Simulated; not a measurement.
# How the Be(0001) surface relaxes

A slab of four planes of Be, cut to show its Be(0001) face. The atoms were relaxed with PBEsol. Deeper planes are drawn paler.

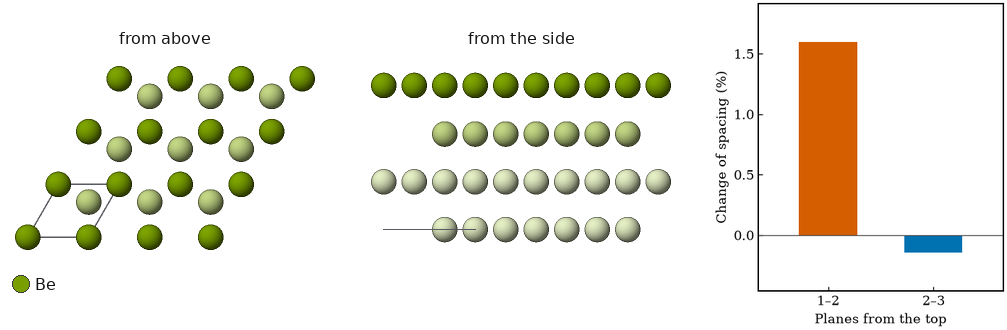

Before relaxing, all planes stood 1.794 Å apart, as in the crystal. The two lowest planes were held in place. The outermost spacing grows to 1.823 Å, by 1.6 %, and the one below it shrinks by 0.1 %. A surface atom has nine nearest neighbours, an atom inside the crystal twelve. The slab is thin and keeps the crystal's measured lattice constant in the plane, not the one that PBEsol would give, so the percentages describe this slab better than a thick crystal.

Measured cost: 5.5 s on 4 threads of Arm Neoverse V1, shared host (relaxation of atoms, PBEsol, Be, 4 atoms, k-mesh 15×15×1, cutoff 420 eV).
